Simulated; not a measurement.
**Molecular dynamics of C2H6OSSi (part 1 of 5)**

C2H6OSSi, computed with RKS B3LYP/def2-SVP.

It belongs to a series of runs on one base structure; here: dynamics from the highest image of the converged band. Figures and captions count atoms from 1; the log counts them from 0 in places.

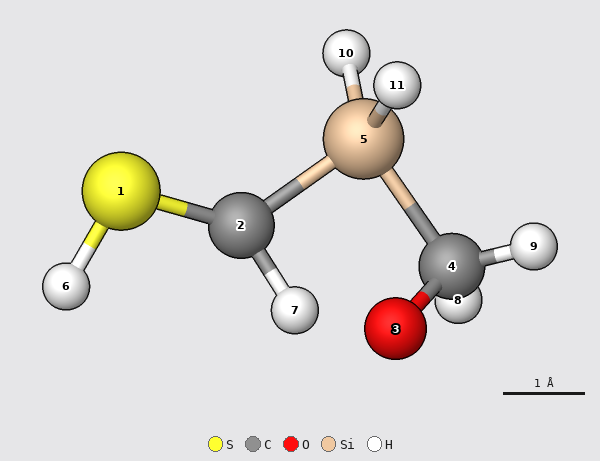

Fig. 1: The starting structure (ball-and-stick view, seen at a tilt; atoms are numbered from 1 in the order of the input).

**Input**
```yaml
crystal:
  periodic: [false, false, false]
  atoms:
    - { symbol: S, position_ang: [-0.249639, 2.552534, -0.95577] }
    - { symbol: C, position_ang: [-0.36196, 0.975988, -0.477318] }
    - { symbol: O, position_ang: [-0.79616, -0.419914, 1.376096] }
    - { symbol: C, position_ang: [-0.166304, -1.444562, 0.699446] }
    - { symbol: Si, position_ang: [0.983646, -0.334743, -0.389979] }
    - { symbol: H, position_ang: [-1.553143, 2.969107, -0.860553] }
    - { symbol: H, position_ang: [-1.084911, 0.405642, 0.371544] }
    - { symbol: H, position_ang: [-0.837737, -2.123327, 0.130386] }
    - { symbol: H, position_ang: [0.469871, -2.062528, 1.361974] }
    - { symbol: H, position_ang: [1.559908, -0.662012, -1.735881] }
    - { symbol: H, position_ang: [2.10183, 0.086814, 0.500756] }
basis:
  gaussian: { orbitals: def2-SVP }
hamiltonian:
  xc: b3lyp
md:
  timestep: 0.5
  n_steps: 147
  ensemble: nve
  temperature: 100.0
  initial_velocities: maxwell_boltzmann
  seed: 4176
```

Launch command:
```bash
dft run input.yaml --threads 2 --pin off --max-ram 3072MiB --backend cpu --events-out ev --progress --plain --runs-dir out
```

**Log**
```
Engine: dft, x86_64-unknown-linux-gnu
Functional definition: B3LYP
  parameter a0 = 0.2
  parameter ax = 0.72
  parameter ac = 0.81
  exchange = (1 - a0 - ax)*slater_x + ax*b88_x + a0*exact_x
  correlation = (1 - ac)*vwn_rpa_c + ac*lyp_c
1148 factors; integrals over basis functions are off by at most 4.0e-4 eV
mean field evaluation 1: about -22908.0066 eV, gradient 6.8e1 eV
mean field evaluation 2: about -22749.2298 eV, gradient 2.1e2 eV
mean field evaluation 4: about -22917.5919 eV, gradient 3.4e1 eV
mean field evaluation 8: about -22920.0495 eV, gradient 2.9e-1 eV
mean field evaluation 16: about -22920.0653 eV, gradient 1.9e-4 eV
mean field -22920.06533863 eV, -842.2968654165 hartree, gradient 7.3e-5 eV, S^2 0.000000; 0 other end points of the search recorded, 0 dependent functions left out
the calculation of the forces begins
reference -22920.06558385 eV, -842.2968744281 hartree; 28, 28 occupied and 80, 80 virtual orbitals, 1148 factors
md step     0: t =     0.00 fs  T =   100.0 K  F+E_penalty+E_count = -22920.06533863 eV  E_kin = 0.116334 eV  conserved = -22919.94900464 eV  (30 SCF iters)
these checks for a lower state are left out or cut short: starts, cluster_reference, orbital_swaps, neighbouring_geometries, increment
1148 factors; integrals over basis functions are off by at most 4.0e-4 eV
mean field -22920.06520696 eV, -842.2968605777 hartree, gradient 8.7e-6 eV, S^2 0.000000; 0 other end points of the search recorded, 0 dependent functions left out
the calculation of the forces begins
reference -22920.06545216 eV, -842.2968695886 hartree; 28, 28 occupied and 80, 80 virtual orbitals, 1148 factors
md step     1: t =     0.50 fs  T =    99.9 K  F+E_penalty+E_count = -22920.06520696 eV  E_kin = 0.116215 eV  conserved = -22919.94899192 eV  (34 SCF iters)
[... from here on the SCF iterations and repeated set-up lines of each step are left out, up to the last step ...]
md step     2: t =     1.00 fs  T =    99.0 K  F+E_penalty+E_count = -22920.06412808 eV  E_kin = 0.115164 eV  conserved = -22919.94896420 eV  (34 SCF iters)
md step     3: t =     1.50 fs  T =    97.7 K  F+E_penalty+E_count = -22920.06252880 eV  E_kin = 0.113604 eV  conserved = -22919.94892431 eV  (33 SCF iters)
md step     4: t =     2.00 fs  T =    96.4 K  F+E_penalty+E_count = -22920.06102920 eV  E_kin = 0.112152 eV  conserved = -22919.94887686 eV  (34 SCF iters)
md step     5: t =     2.50 fs  T =    95.9 K  F+E_penalty+E_count = -22920.06037436 eV  E_kin = 0.111548 eV  conserved = -22919.94882596 eV  (33 SCF iters)
md step     6: t =     3.00 fs  T =    96.8 K  F+E_penalty+E_count = -22920.06136431 eV  E_kin = 0.112588 eV  conserved = -22919.94877642 eV  (32 SCF iters)
md step     7: t =     3.50 fs  T =    99.8 K  F+E_penalty+E_count = -22920.06478928 eV  E_kin = 0.116058 eV  conserved = -22919.94873101 eV  (34 SCF iters)
md step     8: t =     4.00 fs  T =   105.5 K  F+E_penalty+E_count = -22920.07138676 eV  E_kin = 0.122695 eV  conserved = -22919.94869215 eV  (34 SCF iters)
md step     9: t =     4.50 fs  T =   114.5 K  F+E_penalty+E_count = -22920.08181121 eV  E_kin = 0.133148 eV  conserved = -22919.94866326 eV  (33 SCF iters)
md step    10: t =     5.00 fs  T =   127.2 K  F+E_penalty+E_count = -22920.09659460 eV  E_kin = 0.147943 eV  conserved = -22919.94865204 eV  (33 SCF iters)
md step    11: t =     5.50 fs  T =   143.9 K  F+E_penalty+E_count = -22920.11604903 eV  E_kin = 0.167372 eV  conserved = -22919.94867665 eV  (33 SCF iters)
md step    12: t =     6.00 fs  T =   164.4 K  F+E_penalty+E_count = -22920.14003212 eV  E_kin = 0.191263 eV  conserved = -22919.94876926 eV  (33 SCF iters)
md step    13: t =     6.50 fs  T =   187.8 K  F+E_penalty+E_count = -22920.16750243 eV  E_kin = 0.218520 eV  conserved = -22919.94898244 eV  (33 SCF iters)
md step    14: t =     7.00 fs  T =   211.9 K  F+E_penalty+E_count = -22920.19583118 eV  E_kin = 0.246456 eV  conserved = -22919.94937508 eV  (34 SCF iters)
md step    15: t =     7.50 fs  T =   232.2 K  F+E_penalty+E_count = -22920.22008159 eV  E_kin = 0.270114 eV  conserved = -22919.94996746 eV  (32 SCF iters)
md step    16: t =     8.00 fs  T =   242.7 K  F+E_penalty+E_count = -22920.23295386 eV  E_kin = 0.282308 eV  conserved = -22919.95064581 eV  (33 SCF iters)
md step    17: t =     8.50 fs  T =   237.0 K  F+E_penalty+E_count = -22920.22676218 eV  E_kin = 0.275707 eV  conserved = -22919.95105554 eV  (33 SCF iters)
md step    18: t =     9.00 fs  T =   213.3 K  F+E_penalty+E_count = -22920.19875531 eV  E_kin = 0.248096 eV  conserved = -22919.95065929 eV  (31 SCF iters)
md step    19: t =     9.50 fs  T =   179.8 K  F+E_penalty+E_count = -22920.15839750 eV  E_kin = 0.209169 eV  conserved = -22919.94922808 eV  (34 SCF iters)
md step    20: t =    10.00 fs  T =   156.3 K  F+E_penalty+E_count = -22920.12934859 eV  E_kin = 0.181816 eV  conserved = -22919.94753217 eV  (33 SCF iters)
md step    21: t =    10.50 fs  T =   163.5 K  F+E_penalty+E_count = -22920.13731255 eV  E_kin = 0.190242 eV  conserved = -22919.94707082 eV  (33 SCF iters)
md step    22: t =    11.00 fs  T =   206.7 K  F+E_penalty+E_count = -22920.18889022 eV  E_kin = 0.240453 eV  conserved = -22919.94843703 eV  (34 SCF iters)
md step    23: t =    11.50 fs  T =   269.1 K  F+E_penalty+E_count = -22920.26362157 eV  E_kin = 0.313100 eV  conserved = -22919.95052150 eV  (33 SCF iters)
md step    24: t =    12.00 fs  T =   324.6 K  F+E_penalty+E_count = -22920.32951603 eV  E_kin = 0.377646 eV  conserved = -22919.95186966 eV  (33 SCF iters)
md step    25: t =    12.50 fs  T =   354.3 K  F+E_penalty+E_count = -22920.36421333 eV  E_kin = 0.412188 eV  conserved = -22919.95202568 eV  (33 SCF iters)
md step    26: t =    13.00 fs  T =   353.7 K  F+E_penalty+E_count = -22920.36286754 eV  E_kin = 0.411487 eV  conserved = -22919.95138094 eV  (33 SCF iters)
md step    27: t =    13.50 fs  T =   329.2 K  F+E_penalty+E_count = -22920.33342679 eV  E_kin = 0.382957 eV  conserved = -22919.95046975 eV  (33 SCF iters)
md step    28: t =    14.00 fs  T =   291.6 K  F+E_penalty+E_count = -22920.28888950 eV  E_kin = 0.339271 eV  conserved = -22919.94961841 eV  (33 SCF iters)
md step    29: t =    14.50 fs  T =   252.0 K  F+E_penalty+E_count = -22920.24209860 eV  E_kin = 0.293153 eV  conserved = -22919.94894533 eV  (34 SCF iters)
md step    30: t =    15.00 fs  T =   219.3 K  F+E_penalty+E_count = -22920.20354930 eV  E_kin = 0.255084 eV  conserved = -22919.94846521 eV  (34 SCF iters)
md step    31: t =    15.50 fs  T =   200.0 K  F+E_penalty+E_count = -22920.18088063 eV  E_kin = 0.232715 eV  conserved = -22919.94816550 eV  (34 SCF iters)
md step    32: t =    16.00 fs  T =   198.4 K  F+E_penalty+E_count = -22920.17887830 eV  E_kin = 0.230824 eV  conserved = -22919.94805381 eV  (34 SCF iters)
md step    33: t =    16.50 fs  T =   215.9 K  F+E_penalty+E_count = -22920.19928791 eV  E_kin = 0.251112 eV  conserved = -22919.94817587 eV  (33 SCF iters)
md step    34: t =    17.00 fs  T =   250.6 K  F+E_penalty+E_count = -22920.24011844 eV  E_kin = 0.291495 eV  conserved = -22919.94862359 eV  (33 SCF iters)
md step    35: t =    17.50 fs  T =   296.4 K  F+E_penalty+E_count = -22920.29437406 eV  E_kin = 0.344863 eV  conserved = -22919.94951063 eV  (33 SCF iters)
md step    36: t =    18.00 fs  T =   341.9 K  F+E_penalty+E_count = -22920.34867267 eV  E_kin = 0.397796 eV  conserved = -22919.95087650 eV  (33 SCF iters)
md step    37: t =    18.50 fs  T =   370.4 K  F+E_penalty+E_count = -22920.38333150 eV  E_kin = 0.430869 eV  conserved = -22919.95246206 eV  (30 SCF iters)
md step    38: t =    19.00 fs  T =   364.3 K  F+E_penalty+E_count = -22920.37725384 eV  E_kin = 0.423837 eV  conserved = -22919.95341668 eV  (33 SCF iters)
md step    39: t =    19.50 fs  T =   317.1 K  F+E_penalty+E_count = -22920.32126413 eV  E_kin = 0.368843 eV  conserved = -22919.95242154 eV  (33 SCF iters)
md step    40: t =    20.00 fs  T =   246.9 K  F+E_penalty+E_count = -22920.23630849 eV  E_kin = 0.287220 eV  conserved = -22919.94908889 eV  (33 SCF iters)
md step    41: t =    20.50 fs  T =   197.4 K  F+E_penalty+E_count = -22920.17548989 eV  E_kin = 0.229672 eV  conserved = -22919.94581805 eV  (34 SCF iters)
md step    42: t =    21.00 fs  T =   207.4 K  F+E_penalty+E_count = -22920.18737634 eV  E_kin = 0.241284 eV  conserved = -22919.94609279 eV  (29 SCF iters)
md step    43: t =    21.50 fs  T =   273.5 K  F+E_penalty+E_count = -22920.26787966 eV  E_kin = 0.318226 eV  conserved = -22919.94965389 eV  (34 SCF iters)
md step    44: t =    22.00 fs  T =   353.2 K  F+E_penalty+E_count = -22920.36380854 eV  E_kin = 0.410922 eV  conserved = -22919.95288671 eV  (33 SCF iters)
md step    45: t =    22.50 fs  T =   403.6 K  F+E_penalty+E_count = -22920.42320167 eV  E_kin = 0.469528 eV  conserved = -22919.95367395 eV  (32 SCF iters)
md step    46: t =    23.00 fs  T =   409.1 K  F+E_penalty+E_count = -22920.42845922 eV  E_kin = 0.475879 eV  conserved = -22919.95258053 eV  (32 SCF iters)
md step    47: t =    23.50 fs  T =   378.8 K  F+E_penalty+E_count = -22920.39155733 eV  E_kin = 0.440650 eV  conserved = -22919.95090735 eV  (33 SCF iters)
md step    48: t =    24.00 fs  T =   332.0 K  F+E_penalty+E_count = -22920.33572866 eV  E_kin = 0.386279 eV  conserved = -22919.94944969 eV  (33 SCF iters)
md step    49: t =    24.50 fs  T =   287.4 K  F+E_penalty+E_count = -22920.28274185 eV  E_kin = 0.334292 eV  conserved = -22919.94844982 eV  (34 SCF iters)
md step    50: t =    25.00 fs  T =   258.1 K  F+E_penalty+E_count = -22920.24817187 eV  E_kin = 0.300277 eV  conserved = -22919.94789509 eV  (33 SCF iters)
md step    51: t =    25.50 fs  T =   252.0 K  F+E_penalty+E_count = -22920.24090503 eV  E_kin = 0.293184 eV  conserved = -22919.94772136 eV  (29 SCF iters)
md step    52: t =    26.00 fs  T =   271.5 K  F+E_penalty+E_count = -22920.26374202 eV  E_kin = 0.315830 eV  conserved = -22919.94791196 eV  (33 SCF iters)
md step    53: t =    26.50 fs  T =   313.8 K  F+E_penalty+E_count = -22920.31356055 eV  E_kin = 0.365042 eV  conserved = -22919.94851862 eV  (33 SCF iters)
md step    54: t =    27.00 fs  T =   370.5 K  F+E_penalty+E_count = -22920.38066365 eV  E_kin = 0.431033 eV  conserved = -22919.94963098 eV  (30 SCF iters)
md step    55: t =    27.50 fs  T =   426.9 K  F+E_penalty+E_count = -22920.44784662 eV  E_kin = 0.496587 eV  conserved = -22919.95125920 eV  (30 SCF iters)
md step    56: t =    28.00 fs  T =   462.5 K  F+E_penalty+E_count = -22920.49110270 eV  E_kin = 0.538033 eV  conserved = -22919.95306962 eV  (30 SCF iters)
md step    57: t =    28.50 fs  T =   457.2 K  F+E_penalty+E_count = -22920.48587672 eV  E_kin = 0.531824 eV  conserved = -22919.95405309 eV  (30 SCF iters)
md step    58: t =    29.00 fs  T =   404.1 K  F+E_penalty+E_count = -22920.42288779 eV  E_kin = 0.470159 eV  conserved = -22919.95272837 eV  (30 SCF iters)
md step    59: t =    29.50 fs  T =   326.2 K  F+E_penalty+E_count = -22920.32837978 eV  E_kin = 0.379512 eV  conserved = -22919.94886741 eV  (30 SCF iters)
md step    60: t =    30.00 fs  T =   273.1 K  F+E_penalty+E_count = -22920.26315764 eV  E_kin = 0.317662 eV  conserved = -22919.94549525 eV  (33 SCF iters)
md step    61: t =    30.50 fs  T =   284.3 K  F+E_penalty+E_count = -22920.27703334 eV  E_kin = 0.330699 eV  conserved = -22919.94633391 eV  (34 SCF iters)
md step    62: t =    31.00 fs  T =   350.2 K  F+E_penalty+E_count = -22920.35777891 eV  E_kin = 0.407388 eV  conserved = -22919.95039090 eV  (33 SCF iters)
md step    63: t =    31.50 fs  T =   422.1 K  F+E_penalty+E_count = -22920.44453076 eV  E_kin = 0.491022 eV  conserved = -22919.95350915 eV  (30 SCF iters)
md step    64: t =    32.00 fs  T =   457.5 K  F+E_penalty+E_count = -22920.48606999 eV  E_kin = 0.532223 eV  conserved = -22919.95384672 eV  (32 SCF iters)
md step    65: t =    32.50 fs  T =   445.8 K  F+E_penalty+E_count = -22920.47095957 eV  E_kin = 0.518587 eV  conserved = -22919.95237291 eV  (32 SCF iters)
md step    66: t =    33.00 fs  T =   401.0 K  F+E_penalty+E_count = -22920.41697505 eV  E_kin = 0.466461 eV  conserved = -22919.95051394 eV  (33 SCF iters)
md step    67: t =    33.50 fs  T =   345.1 K  F+E_penalty+E_count = -22920.35047941 eV  E_kin = 0.401458 eV  conserved = -22919.94902167 eV  (32 SCF iters)
md step    68: t =    34.00 fs  T =   297.4 K  F+E_penalty+E_count = -22920.29402899 eV  E_kin = 0.345954 eV  conserved = -22919.94807498 eV  (33 SCF iters)
md step    69: t =    34.50 fs  T =   270.7 K  F+E_penalty+E_count = -22920.26251706 eV  E_kin = 0.314895 eV  conserved = -22919.94762219 eV  (34 SCF iters)
md step    70: t =    35.00 fs  T =   271.3 K  F+E_penalty+E_count = -22920.26325302 eV  E_kin = 0.315660 eV  conserved = -22919.94759273 eV  (29 SCF iters)
md step    71: t =    35.50 fs  T =   299.8 K  F+E_penalty+E_count = -22920.29672111 eV  E_kin = 0.348740 eV  conserved = -22919.94798097 eV  (34 SCF iters)
md step    72: t =    36.00 fs  T =   350.5 K  F+E_penalty+E_count = -22920.35664389 eV  E_kin = 0.407792 eV  conserved = -22919.94885209 eV  (33 SCF iters)
md step    73: t =    36.50 fs  T =   411.7 K  F+E_penalty+E_count = -22920.42924535 eV  E_kin = 0.478969 eV  conserved = -22919.95027666 eV  (33 SCF iters)
md step    74: t =    37.00 fs  T =   464.8 K  F+E_penalty+E_count = -22920.49281142 eV  E_kin = 0.540668 eV  conserved = -22919.95214379 eV  (33 SCF iters)
md step    75: t =    37.50 fs  T =   487.1 K  F+E_penalty+E_count = -22920.52046323 eV  E_kin = 0.566638 eV  conserved = -22919.95382563 eV  (29 SCF iters)
md step    76: t =    38.00 fs  T =   461.5 K  F+E_penalty+E_count = -22920.49083286 eV  E_kin = 0.536874 eV  conserved = -22919.95395882 eV  (33 SCF iters)
md step    77: t =    38.50 fs  T =   392.8 K  F+E_penalty+E_count = -22920.40828045 eV  E_kin = 0.456999 eV  conserved = -22919.95128120 eV  (33 SCF iters)
md step    78: t =    39.00 fs  T =   319.1 K  F+E_penalty+E_count = -22920.31825147 eV  E_kin = 0.371251 eV  conserved = -22919.94700000 eV  (34 SCF iters)
md step    79: t =    39.50 fs  T =   292.6 K  F+E_penalty+E_count = -22920.28564703 eV  E_kin = 0.340370 eV  conserved = -22919.94527676 eV  (34 SCF iters)
md step    80: t =    40.00 fs  T =   333.1 K  F+E_penalty+E_count = -22920.33561656 eV  E_kin = 0.387490 eV  conserved = -22919.94812668 eV  (34 SCF iters)
md step    81: t =    40.50 fs  T =   407.5 K  F+E_penalty+E_count = -22920.42634241 eV  E_kin = 0.474059 eV  conserved = -22919.95228342 eV  (33 SCF iters)
md step    82: t =    41.00 fs  T =   463.6 K  F+E_penalty+E_count = -22920.49350014 eV  E_kin = 0.539375 eV  conserved = -22919.95412545 eV  (33 SCF iters)
md step    83: t =    41.50 fs  T =   472.8 K  F+E_penalty+E_count = -22920.50338640 eV  E_kin = 0.549999 eV  conserved = -22919.95338738 eV  (32 SCF iters)
md step    84: t =    42.00 fs  T =   438.1 K  F+E_penalty+E_count = -22920.46125772 eV  E_kin = 0.509712 eV  conserved = -22919.95154620 eV  (32 SCF iters)
md step    85: t =    42.50 fs  T =   380.0 K  F+E_penalty+E_count = -22920.39179288 eV  E_kin = 0.442024 eV  conserved = -22919.94976890 eV  (33 SCF iters)
md step    86: t =    43.00 fs  T =   320.3 K  F+E_penalty+E_count = -22920.32113535 eV  E_kin = 0.372636 eV  conserved = -22919.94849898 eV  (33 SCF iters)
md step    87: t =    43.50 fs  T =   276.1 K  F+E_penalty+E_count = -22920.26891434 eV  E_kin = 0.321143 eV  conserved = -22919.94777094 eV  (34 SCF iters)
md step    88: t =    44.00 fs  T =   257.2 K  F+E_penalty+E_count = -22920.24674643 eV  E_kin = 0.299237 eV  conserved = -22919.94750923 eV  (28 SCF iters)
md step    89: t =    44.50 fs  T =   267.5 K  F+E_penalty+E_count = -22920.25886989 eV  E_kin = 0.311195 eV  conserved = -22919.94767478 eV  (28 SCF iters)
md step    90: t =    45.00 fs  T =   304.5 K  F+E_penalty+E_count = -22920.30257947 eV  E_kin = 0.354274 eV  conserved = -22919.94830586 eV  (34 SCF iters)
md step    91: t =    45.50 fs  T =   359.5 K  F+E_penalty+E_count = -22920.36776163 eV  E_kin = 0.418271 eV  conserved = -22919.94949043 eV  (33 SCF iters)
md step    92: t =    46.00 fs  T =   416.7 K  F+E_penalty+E_count = -22920.43603428 eV  E_kin = 0.484802 eV  conserved = -22919.95123251 eV  (33 SCF iters)
md step    93: t =    46.50 fs  T =   454.3 K  F+E_penalty+E_count = -22920.48161591 eV  E_kin = 0.528453 eV  conserved = -22919.95316304 eV  (29 SCF iters)
md step    94: t =    47.00 fs  T =   450.5 K  F+E_penalty+E_count = -22920.47823436 eV  E_kin = 0.524059 eV  conserved = -22919.95417557 eV  (32 SCF iters)
md step    95: t =    47.50 fs  T =   398.7 K  F+E_penalty+E_count = -22920.41645910 eV  E_kin = 0.463786 eV  conserved = -22919.95267265 eV  (33 SCF iters)
md step    96: t =    48.00 fs  T =   324.0 K  F+E_penalty+E_count = -22920.32539580 eV  E_kin = 0.376874 eV  conserved = -22919.94852213 eV  (33 SCF iters)
md step    97: t =    48.50 fs  T =   279.1 K  F+E_penalty+E_count = -22920.26989916 eV  E_kin = 0.324733 eV  conserved = -22919.94516612 eV  (34 SCF iters)
md step    98: t =    49.00 fs  T =   303.2 K  F+E_penalty+E_count = -22920.29924598 eV  E_kin = 0.352781 eV  conserved = -22919.94646530 eV  (33 SCF iters)
md step    99: t =    49.50 fs  T =   381.3 K  F+E_penalty+E_count = -22920.39448432 eV  E_kin = 0.443564 eV  conserved = -22919.95092048 eV  (33 SCF iters)
md step   100: t =    50.00 fs  T =   459.6 K  F+E_penalty+E_count = -22920.48866951 eV  E_kin = 0.534640 eV  conserved = -22919.95402907 eV  (33 SCF iters)
```

The B3LYP/def2-SVP dynamics run behind this (11 atoms in its input) took 5.3 min (wall time) on 2 threads of Intel Xeon Platinum 8488C (Sapphire Rapids), with a peak memory of 0.25 GiB. The host was shared with other jobs. The program was a development build.
